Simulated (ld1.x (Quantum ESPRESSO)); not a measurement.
**An RRKJ potential for tellurium, from input to tests**

Do these settings give a usable potential? It is generated, then checked for transferability, scattering, ghosts and hardness.

Program: ld1.x (Quantum ESPRESSO) 7.5. Reference atom: PBE, scalar-relativistic, spherical and spin-unpolarised. All values are calculated.

### 1 The atom and the settings

Typed settings, in words:

```json
{
  "element": "tellurium (Te, Z = 52)",
  "type": "norm-conserving RRKJ (Kleinman–Bylander form)",
  "frozen core": "[Ar] 3d10",
  "valence charge": "24",
  "reference configuration": "4s2 4p6 4d10 5s1.75 5p4.25",
  "partial waves": "4s (bound): rc 1.10 bohr; 4d (bound): rc 1.30 bohr; 4p (bound): rc 1.50 bohr",
  "occupied shells without a wave": "5p, 5s",
  "local potential": "the p channel",
  "core correction": "Bessel-smoothed model core, default radius (core density twice the valence density)"
}
```

### 2 The generation run

Input file Te.in:

```
 &input
   title='Te', zed=52., rel=1, dft='PBE', iswitch=3,
   config='[Kr] 4d10 5s1.75 5p4.25',
   nld=3, rlderiv=1.65, eminld=-14.0, emaxld=5.0, deld=0.04
 /
 &inputp
   pseudotype=2, tm=.false., rho0=0.01, lloc=1,
   nlcc=.true., new_core_ps=.true.,
   file_pseudopw='Te.UPF', file_wfcaegen='ae.wfc', file_wfcncgen='nc.wfc', file_beta='beta', file_chi='chi'
 /
3
4S  1  0   2.00   0.00  1.10  1.10  0.0
4D  3  2  10.00   0.00  1.30  1.30  0.0
4P  2  1   6.00   0.00  1.50  1.50  0.0
 &test
   configts(1)='4s2 4p6 4d10 5s1.75 5p4.25'
 /
```

Started as:

```bash
$ ld1.x < Te.in > Te.out
```

Output in Te.out (without the banner and most projector matrices):

```text
     Program LD1 v.7.5
     --------------------------- All-electron run ----------------------------

     Te
     scalar relativistic calculation

     atomic number is 52.00
     dft =PBE   lsd =0 sic =0 latt =0  beta=0.20 tr2=1.0E-14
     Exchange-correlation= PBE
                           (   1   4   3   4   0   0   0)
     mesh =1245 r(mesh) =  99.36066 a.u. xmin = -7.00 dx = 0.01250
     1 Ry =  13.60569312 eV, c = 137.03599908

     n l     nl                  e(Ry)          e(Ha)          e(eV)
     1 0     1S 1( 2.00)     -2324.7377     -1162.3689    -31629.6680
     2 0     2S 1( 2.00)      -356.5199      -178.2599     -4850.7000
     2 1     2P 1( 6.00)      -320.0388      -160.0194     -4354.3492
     3 0     3S 1( 2.00)       -70.9704       -35.4852      -965.6011
     3 1     3P 1( 6.00)       -59.1131       -29.5566      -804.2748
     4 0     4S 1( 2.00)       -12.1087        -6.0543      -164.7466
     4 1     4P 1( 6.00)        -8.4351        -4.2176      -114.7655
     3 2     3D 1(10.00)       -41.1898       -20.5949      -560.4158
     4 2     4D 1(10.00)        -3.0866        -1.5433       -41.9952
     5 0     5S 1( 1.75)        -1.1246        -0.5623       -15.3004
     5 1     5P 1( 4.25)        -0.4479        -0.2240        -6.0941

     final scf error:  4.4E-15 reached in  25 iterations

     Etot =  -13588.801055 Ry,   -6794.400528 Ha, -184885.057064 eV

     Ekin =   14237.944264 Ry,    7118.972132 Ha,  193717.100361 eV
     Encl =  -32870.853685 Ry,  -16435.426842 Ha, -447230.747928 eV
     Eh   =    5395.118680 Ry,    2697.559340 Ha,   73404.329126 eV
     Exc  =    -351.010315 Ry,    -175.505157 Ha,   -4775.738623 eV

     normalization and overlap integrals

     s(1S/1S) =  1.000000  <r> =   0.0278  <r2> =    0.0010  r(max) =   0.0178
     s(2S/2S) =  1.000000  <r> =   0.1198  <r2> =    0.0169  r(max) =   0.1014
     s(2P/2P) =  1.000000  <r> =   0.1048  <r2> =    0.0134  r(max) =   0.0810
     s(3S/3S) =  1.000000  <r> =   0.3221  <r2> =    0.1186  r(max) =   0.2934
     s(3P/3P) =  1.000000  <r> =   0.3202  <r2> =    0.1189  r(max) =   0.2861
     s(4S/4S) =  1.000000  <r> =   0.7646  <r2> =    0.6607  r(max) =   0.7038
     s(4P/4P) =  1.000000  <r> =   0.8210  <r2> =    0.7687  r(max) =   0.7399
     s(3D/3D) =  1.000000  <r> =   0.2968  <r2> =    0.1043  r(max) =   0.2372
     s(4D/4D) =  1.000000  <r> =   0.9713  <r2> =    1.1094  r(max) =   0.8076
     s(5S/5S) =  1.000000  <r> =   2.0807  <r2> =    4.9181  r(max) =   1.7972
     s(5P/5P) =  1.000000  <r> =   2.6578  <r2> =    8.1944  r(max) =   2.1679

     ------------------------ End of All-electron run ------------------------

     --------------------- Generating NC pseudopotential ---------------------

      Generating local pot.: lloc=1, matching radius rcloc =   1.5000

      Computing core charge for nlcc:

       r > 0.50 : true rho core
      Core charge pseudized with two Bessel functions
      Integrated core pseudo-charge :  24.30

      Wfc   4S  rcut= 1.104  Estimated cut-off energy=       44.09 Ry
      Using 4 Bessel functions for this wfc, rho(0) = 0.010
      This function has    0 nodes for 0 < r <    1.104

      Wfc   4D  rcut= 1.315  Estimated cut-off energy=      136.98 Ry
      This function has    0 nodes for 0 < r <    1.315

     ------------------- End of pseudopotential generation -------------------

     [... the all-electron block is printed once more ...]


     Computing logarithmic derivative in   1.65703

       Warning: n=1, l=0 expected 0 nodes, found 1
       Setting wfc to zero for this iteration
       (This warning will only be printed once per wavefunction)

     Computing logarithmic derivative in   1.65703
     Computing the partial wave expansion
     R is outside the sphere for l=    0 j= 0.00
       no projector for channel:   1
     R is outside the sphere for l=    2 j= 0.00

     ---------------------- Testing the pseudopotential ----------------------

     Te
     scalar relativistic calculation

     atomic number is 52.00   valence charge is 24.00
     dft =PBE   lsd =0 sic =0 latt =0  beta=0.20 tr2=1.0E-14
     mesh =1245 r(mesh) =  99.36066 xmin = -7.00 dx = 0.01250

     n l     nl             e AE (Ry)        e PS (Ry)    De AE-PS (Ry)
     1 0     4S   1( 2.00)      -12.10866      -12.10865       -0.00001
     2 1     4P   1( 6.00)       -8.43511       -8.43511       -0.00000
     3 2     4D   1(10.00)       -3.08659       -3.08660        0.00001
     2 0     5S   1( 1.75)       -1.12456       -1.20920        0.08464  !
     3 1     5P   1( 4.25)       -0.44791       -0.51560        0.06768  !

     eps = 3.7E-15  iter = 25

     Etot =  -13588.801055 Ry,   -6794.400528 Ha, -184885.057064 eV
     Etotps =  -652.016577 Ry,    -326.008289 Ha,   -8871.137464 eV

     Ekin =     196.500216 Ry,      98.250108 Ha,    2673.521635 eV
     Encl =   -1120.622512 Ry,    -560.311256 Ha,  -15246.846008 eV
     Ehrt =     443.782030 Ry,     221.891015 Ha,    6037.962112 eV
     Ecxc =    -157.710483 Ry,     -78.855241 Ha,   -2145.760430 eV
     (Ecc =    -108.748495 Ry,     -54.374248 Ha,   -1479.598657 eV)
     Epseu=     -13.965828 Ry,      -6.982914 Ha,    -190.014774 eV

     ---------------------- End of pseudopotential test ----------------------
```

It took 1.7 s on 1 thread, shared host. (Generation and the later configuration tests together.)

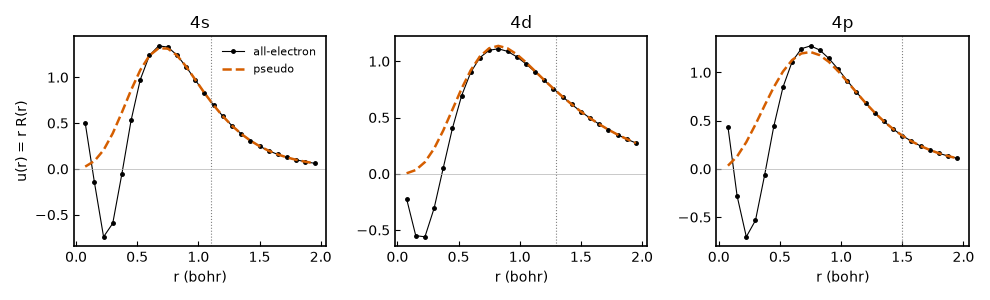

Bound waves of the atom and their pseudo partners (4s, 4d, 4p), with the matching radii dotted. The curves join 26 sampled radii, too few to resolve the innermost nodes.

(Part 1 of 2 ends here.)
